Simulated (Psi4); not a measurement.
# CsF (SMILES [F][Cs]): B2PLYP/def2-TZVPP (core potential, density fitting for correlation)

Aim: the vertical singlet–triplet gap of CsF at B2PLYP/def2-TZVPP (core potential, density fitting for correlation), from 2 runs. 

Program for the calculation: Psi4 1.11.

## Step 1: The structure to begin with

The species is CsF (2 atoms), meant as a singlet with charge 0. As SMILES, `[F][Cs]`. The bond length is the measured one.

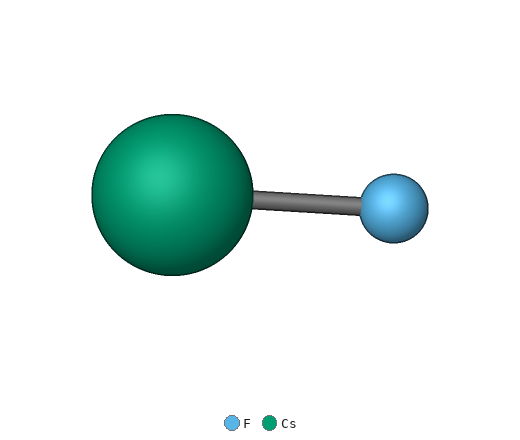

Viewed from a chosen angle; fluorine blue, caesium teal.

## Step 2: The energy at B2PLYP/def2-TZVPP (core potential, density fitting for correlation)

csf.xyz reads:

```xyz
2
CsF
F      0.000000     0.000000     0.000000
Cs     0.000000     0.000000     2.345351
```

run.py reads:

```python
import psi4

psi4.set_memory(1600000000)
psi4.set_num_threads(1)
psi4.set_output_file('run.log', False)

with open('csf.xyz') as f:
    atoms = ''.join(f.readlines()[2:])
m = psi4.geometry('0 1\n' + atoms + 'symmetry c1')

options = {'basis': 'def2-TZVPP', 'puream': True, 'e_convergence': 1e-09, 'd_convergence': 1e-08, 'scf_type': 'pk', 'dft_radial_points': 99, 'dft_spherical_points': 590, 'num_frozen_docc': 1}
psi4.set_options(options)

result, w = psi4.energy("B2PLYP", molecule=m, return_wfn=True)
print(f'total energy {result:.8f} hartree = {result * 27.211386:.5f} eV')
```

The run is started by

```bash
$ python run.py
```

run.log:

```text
[...]
    !!!  WARNING: ECP capability is in beta. Please check occupations closely.  !!!
[...]
  Running in c1 symmetry.
[...]
  Nuclear repulsion =   18.275880268782796
[...]
  Multiplicity = 1
[...]
  Nalpha       = 9
  Nbeta        = 9
[...]
    Number of basis functions: 67
[...]
   @RKS iter   1:  -119.69716722273404   -7.22776e-01   9.16927e-03 ADIIS/DIIS
[...]
   @RKS iter  10:  -119.84228887615009   -3.49587e-12   5.85410e-09 DIIS
[...]
    Orbital Energies [Eh]
    ---------------------
    Doubly Occupied:
       1A    -25.133883     2A     -1.144311     3A     -1.093372
       4A     -0.564933     5A     -0.564933     6A     -0.558327
       7A     -0.312463     8A     -0.312463     9A     -0.299725
[...]
  @RKS Final Energy:  -119.84228887615009
   => Energetics <=
    Nuclear Repulsion Energy =             18.2758802687827959
    One-Electron Energy =                -211.5403115531770197
    Two-Electron Energy =                  80.0276035402308139
    DFT Exchange-Correlation Energy =      -6.6054611319866829
    Empirical Dispersion Energy =           0.0000000000000000
    VV10 Nonlocal Energy =                  0.0000000000000000
    Total Energy =                       -119.8422888761500928
[...]
 Multipole Moments:
 ------------------------------------------------------------------------------------
     Multipole            Electronic (a.u.)      Nuclear  (a.u.)        Total (a.u.)
 ------------------------------------------------------------------------------------
 L = 1.  Multiply by 2.5417464519 to convert [e a0] to [Debye]
 Dipole X            :         -0.0000000            0.0000000           -0.0000000
 Dipole Y            :         -0.0000000            0.0000000           -0.0000000
 Dipole Z            :         33.0327415          -29.9110066            3.1217349
 Magnitude           :                                                    3.1217349
[...]
```

Standard output:

```text
total energy -119.97517183 hartree = -3264.69071 eV
```

Run time: 3.6 s. Hardware: 1 thread of Intel Xeon 6975P-C (Granite Rapids), shared host; peak memory 0.43 GiB.

## Step 3: The triplet, same level

csf.xyz is that of step 2.

csf_ase.py reads:

```python
import numpy as np
from ase.calculators.psi4 import Psi4
from ase.io import read

a = read('csf.xyz')
calc = Psi4(atoms=a, method='b2plyp', basis='def2-TZVPP', memory='1600MB', num_threads=1, charge=0, multiplicity=3, label='calc', reference='uks')
calc.psi4.set_options({'puream': True, 'e_convergence': 1e-09, 'd_convergence': 1e-08, 'scf_type': 'pk', 'dft_radial_points': 99, 'dft_spherical_points': 590, 'num_frozen_docc': 1, 'maxiter': 100})
a.calc = calc

print(f'energy: {a.get_potential_energy():.6f} eV')
```

The run is started by

```bash
$ python csf_ase.py
```

calc.dat:

```text
[...]
    !!!  WARNING: ECP capability is in beta. Please check occupations closely.  !!!
[...]
  Running in c1 symmetry.
[...]
  Nuclear repulsion =   18.275880268782796
[...]
  Multiplicity = 3
[...]
  Nalpha       = 10
  Nbeta        = 8
[...]
    Number of basis functions: 67
[...]
   @UKS iter   1:  -119.60069686679074   -6.26305e-01   3.71450e-03 DIIS/ADIIS
[...]
   @UKS iter  13:  -119.65780947106985   -6.22435e-12   2.53309e-09 DIIS
[...]
   @S^2 Observed:                2.004209088E+00
[...]
    Orbital Energies [Eh]
    ---------------------
    Alpha Occupied:
       1A    -25.511949     2A     -1.475173     3A     -1.183793
       4A     -0.764759     5A     -0.645210     6A     -0.645210
       7A     -0.598932     8A     -0.598932     9A     -0.574659
      10A     -0.105113
    Alpha Virtual:
      11A     -0.003668    12A     -0.003668    13A      0.001246
      14A      0.020818    15A      0.020818    16A      0.023456
      17A      0.024756    18A      0.024756    19A      0.033731
      20A      0.078562    21A      0.078562    22A      0.085333
      23A      0.085333    24A      0.109002    25A      0.296634
[...]
  @UKS Final Energy:  -119.65780947106985
   => Energetics <=
    Nuclear Repulsion Energy =             18.2758802687827959
    One-Electron Energy =                -208.1038016700297817
    Two-Electron Energy =                  76.6546392314337766
    DFT Exchange-Correlation Energy =      -6.4845273012566489
    Empirical Dispersion Energy =           0.0000000000000000
    VV10 Nonlocal Energy =                  0.0000000000000000
    Total Energy =                       -119.6578094710698537
[...]
 Multipole Moments:
 ------------------------------------------------------------------------------------
     Multipole            Electronic (a.u.)      Nuclear  (a.u.)        Total (a.u.)
 ------------------------------------------------------------------------------------
 L = 1.  Multiply by 2.5417464519 to convert [e a0] to [Debye]
 Dipole X            :         -0.0000001            0.0000000           -0.0000001
 Dipole Y            :         -0.0000000            0.0000000           -0.0000000
 Dipole Z            :         29.4717321          -29.9110066           -0.4392744
 Magnitude           :                                                    0.4392744
[...]
```

The script printed:

```text
energy: -3259.105472 eV
```

It took 5.1 s on 1 thread of Intel Xeon 6975P-C (Granite Rapids), shared host; peak memory 0.45 GiB.

## Step 4: Summary of results

Level: B2PLYP/def2-TZVPP (core potential, density fitting for correlation), 1 core orbital frozen.

```
                                                         quantity          value
                                            singlet: total energy  -119.97517 Eh
                       singlet: HOMO energy (SCF part's orbitals)       -8.16 eV
                       singlet: LUMO energy (SCF part's orbitals)       -0.50 eV
                     singlet: HOMO–LUMO gap (SCF part's orbitals)        7.65 eV
                                            triplet: total energy  -119.76992 Eh
triplet: HOMO energy (SCF part's orbitals) (highest over α and β)       -2.86 eV
                                                    triplet: ⟨S²⟩          2.004
                 vertical energy of the triplet above the singlet       5.585 eV
```

**Reading.** At this shape the triplet lies 5.59 eV (539 kJ/mol) above the singlet.
